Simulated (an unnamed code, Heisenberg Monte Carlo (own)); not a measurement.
**1 ML Cr on Mo(110), 2 substrate layers: the spin model worked by hand**

The couplings of 1 ML Cr on Mo(110), 2 substrate layers come from one DFT run. What ordering temperature do they give in mean field, and can the program's values be reproduced by hand?

Main program and level: unnamed code; PBE; plane-wave spin-polarised DFT, collinear, PAW, exchange couplings from one run's states; PAW set soft_1.

In doubt: couplings from runs with rigid moments are approximate, which bears on exchange couplings and what follows from them.

## 1. The structure

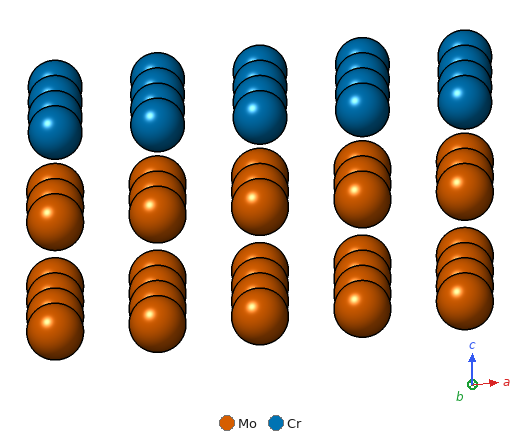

The starting structure, seen nearly edge on (molybdenum orange, chromium blue). 2×3×1 cells are drawn. Some periodic images of atoms are drawn too.

The cell holds 6 atoms: 4 Mo and 2 Cr. Its edges and angles: a = 5.450 Å, b = 3.147 Å, c = 18.348 Å, α = 90.0°, β = 90.0°, γ = 54.7°. pseudomorphic film on a typed substrate lattice, hard-sphere layer spacings, unrelaxed, 14 A of vacuum. Vacuum lies along c.

## 2. Given

The input, input.yaml:

```yaml
crystal:
  lattice:
    - [3.14683, -4.45029, 0.0]
    - [3.14683, 0.0, 0.0]
    - [0.0, 0.0, 18.348301]
  atoms:
    - { symbol: Mo, position: [0.0, 0.0, 0.381507] }
    - { symbol: Mo, position: [0.5, 0.0, 0.381507] }
    - { symbol: Mo, position: [0.0, 0.5, 0.502779] }
    - { symbol: Mo, position: [0.5, 0.5, 0.502779] }
    - { symbol: Cr, position: [0.0, 0.0, 0.618493], spin: 2.7 }
    - { symbol: Cr, position: [0.5, 0.0, 0.618493], spin: -2.7 }
magnetization:
  spin_polarized: true
kpoints:
  mp_grid: { grid: [7, 14, 1] }
  band_path:
    path:
      - [0.0, 0.0, 0.0]
      - [0.5, 0.5, 0.0]
      - [0.0, 0.5, 0.0]
      - [-0.5, 0.0, 0.0]
      - [0.0, 0.0, 0.0]
    npoints: 11
hamiltonian:
  xc: pbe
  pseudopotentials: { kind: paw, paw: { folder: soft_1 } }
scf:
  occupations: { method: fermi_dirac, width: 0.15 }
  lower_state_search: "off"
output:
  write_bands: true
  eigenstates:
    nscf_kmesh: { grid: [11, 22, 1] }
    top_band: c63
    exchange_couplings: { magnetic: [{ species: Cr }] }
checkpoint:
  read: ground.run
```

Launch:

```
$ dft run input.yaml --threads 4 --pin off --max-ram 8192MiB --backend cpu --events-out ev --progress --plain --runs-dir out
```

Numbers of over 12 decimals in the logs are rounded to 6 here.

What it wrote:

```text
[...]
k-point 0 ↑: bands = [... 38 lower, 3.1001, 3.7074, 3.8239, 4.0315, 4.8953, 4.9827, 5.1136, 5.4162, ... 10 higher]
  k-point 1 ↑: bands = [... 38 lower, 3.1031, 3.5030, 3.7942, 4.0912, 4.7080, 4.8560, 5.0626, 5.3562, ... 10 higher]
  k-point 2 ↑: bands = [... 38 lower, 3.1850, 3.3515, 3.7151, 4.0566, 4.2843, 4.8321, 4.9120, 5.1649, ... 10 higher]
  k-point 31 ↓: bands = [... 38 lower, 3.1789, 3.2949, 3.3878, 3.4063, 3.7653, 3.8062, 3.9355, 4.4342, ... 10 higher]
[key lines of the parts left out:]
SCF converged after 3 iterations
Magnetization: 0.0000 μB (42.0000 up, 42.0000 down)
Free energy (F): -26574.580619 eV
Fermi energy:    4.023556 eV
```

Elapsed: 15 min, on 4 threads of Arm Neoverse V2, shared host; peak memory 3.3 GiB.

This run about the antiferromagnetic state, at constrained moments, gave the couplings below. The convention is E = −Σ J_ij e_i·e_j over ordered pairs of unit vectors, so every pair counts twice and J > 0 favours parallel moments. The Cr atoms that carry the moments see the same couplings, so one of them stands for all; s is +1 for neighbours whose moment is parallel in this state and −1 for opposed ones.

```
distance (Å)  neighbours z   s  J (meV)
        2.73             4  -1    -43.2
        3.15             2  +1    -6.45
        4.45             2  +1    -9.81
        5.22             4  -1     -1.4
```

Shells beyond 5.22 Å are left out: from this cut on the running sum stays, over the next shells, within 2.5 % of the sum out to 8.2 Å, so closeness to the program's value is partly built in; the exercise shows the formula.

## 3. Mean-field temperature

In mean field each spin sees h = 2 J₀ m along its own direction, with J₀ = Σ z s J (the 2 comes from counting each pair twice). For classical unit spins m = coth x − 1/x with x = h/k_BT, which is x/3 for small x, so order sets in at k_BT = 2 J₀/3.

| distance (Å) | z × s × J | term (meV) | running J₀ (meV) | 2 J₀/3k_B (K) |
| --- | --- | --- | --- | --- |
| 2.73 | 4 × (-1) × (-43.2) | 173 | 173 | 1337 |
| 3.15 | 2 × (+1) × (-6.45) | -12.9 | 160 | 1237 |
| 4.45 | 2 × (+1) × (-9.81) | -19.6 | 140 | 1085 |
| 5.22 | 4 × (-1) × (-1.4) | 5.6 | 146 | 1129 |

With k_B = 0.08617 meV/K: T = 2 × 145.9 / (3 × 0.08617) = 1129 K. The program, summing all shells, gives 1138 K.

## 4. Energies of other orders

The energy of a collinear order is −Σ z s J a spin, with the signs s of that order. Summed by program over every pair out to 8.2 Å, against the free energies of self-consistent runs at a smearing of 0.15 eV (meV a magnetic atom, above «antiferro q=(1/2,1/2,0) +−»; q in fractions of the reciprocal vectors of the smallest cell):

| typed order | from the couplings | self-consistent | largest moment (μB) |
| --- | --- | --- | --- |
| antiferro q=(0,1/2,0) +− | 113 | 156 | 2.61 |
| ferro + | 360 | 334 | 1.36 |

## 5. Outcome

| Item | Value |
| --- | --- |
| J₀ from the table | 146 meV |
| mean-field temperature by hand | 1129 K |
| mean-field temperature of the program | 1138 K |

The table gives J₀ = 146 meV and a mean-field temperature of 1129 K, 0.82 % from the program's value. Summed by distance, the neighbours at 2.73 Å support the order most, with 173 meV. The negative terms, 2 of 4, work against the order and lower J₀ by 32.5 meV together. The couplings miss the energies of the other orders by up to 28 %; leaving out the last 1 Å of pairs moves the sums by up to 1.93 meV.

Caveats: Isotropic couplings in fewer than three dimensions give no order above 0 K, so the mean-field number is a scale of the couplings and no transition. Couplings at another state differ pair by pair by 29 % of their summed size (both at rigid moments); this tests the other formula, not the couplings tabled. In sibling runs with other settings (the kind of rotation; 1 of 1 at rigid moments) this order has 1312 K in mean field. This exercise is set only for crystals whose listed pairs give the program's mean-field value within 4 %, so that agreement is no test of the method. Temperatures are for classical spins of fixed length. The program's own search for lower states was off in the run that this rests on.

[Logs and program files are shortened in this print: banners, set-up blocks, solver, clock and traceback lines can be left out without a mark of their own.]

[Logs are printed without paths, hosts, clocks, repeated set-up lines and the standing remarks that a program may print on its own settings, such as how far it seeks lower states.]

[Hosts, paths, dates, database ids (printed as entryN), source tags and the programs' standing remarks are cut or masked in the printed files.]

[Where a cell is said to come from a database of computed structures, the database is the Materials Project.]
